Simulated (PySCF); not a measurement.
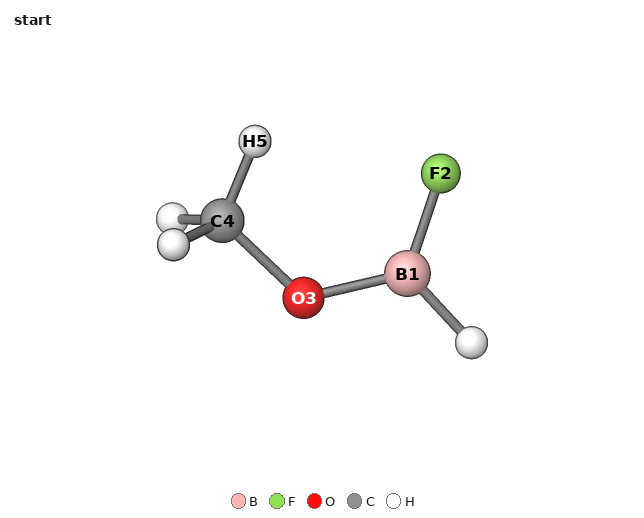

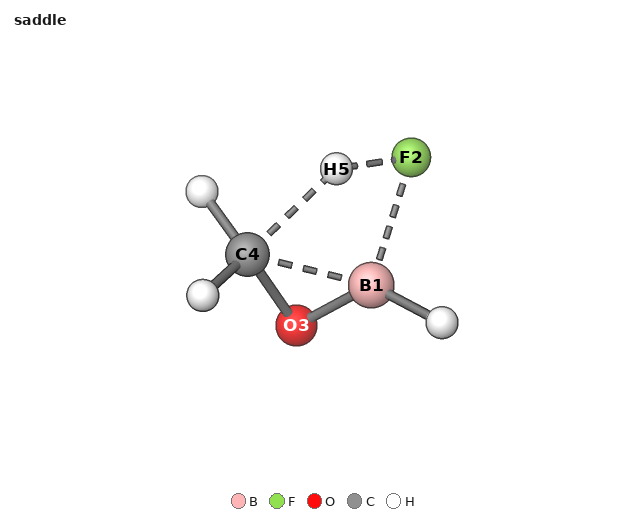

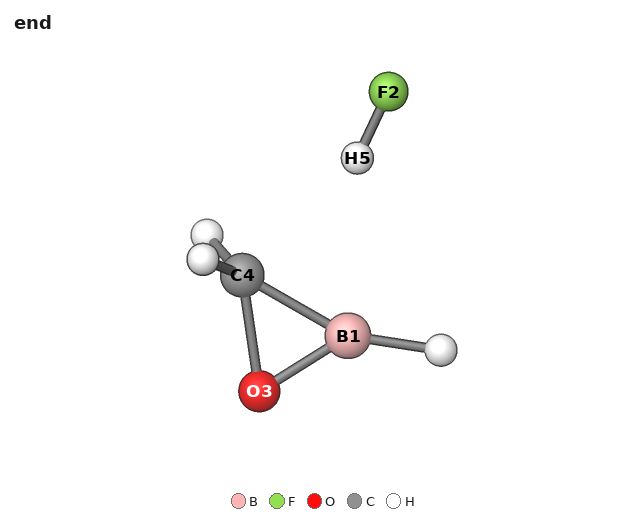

A saddle point and the two end points reached downhill from it. Broken sticks mark bonds that form or break. Charge 0, singlet. Geometries: PBE0-D4/def2-TZVP; all other levels are single points on them, and energies count from the start as drawn. Program: PySCF 2.14.0. In CBS estimates cores are frozen, and CCSD(T) − MP2 is taken in the smaller basis.

### Which bonds form and which break from start to end?

Formed: B1–C4, F2–H5; broken: B1–F2, C4–H5. At the saddle point B1···C4 is 1.61 Å, F2···H5 is 1.10 Å, B1···F2 is 1.72 Å, C4···H5 is 1.55 Å.

Give the electronic barrier and the reaction energy from start to end in kcal/mol (no zero-point energy) with CCSD(T)/CBS (MP2 limit from def2-TZVPP and def2-QZVPP plus CCSD(T) − MP2); PBE-D4/def2-SVP.

```
                                                                    level  barrier  reaction energy
CCSD(T)/CBS (MP2 limit from def2-TZVPP and def2-QZVPP plus CCSD(T) − MP2)     90.3            +69.9
                                                          PBE-D4/def2-SVP     78.9            +74.7
```

Time and hardware: 3 of the runs behind this (PBE-D4/def2-SVP; inputs of 8 atoms) needed 3.4 to 3.5 s of wall time each, on 4 threads of Arm Neoverse V2. The hosts were shared, so the times are rough.
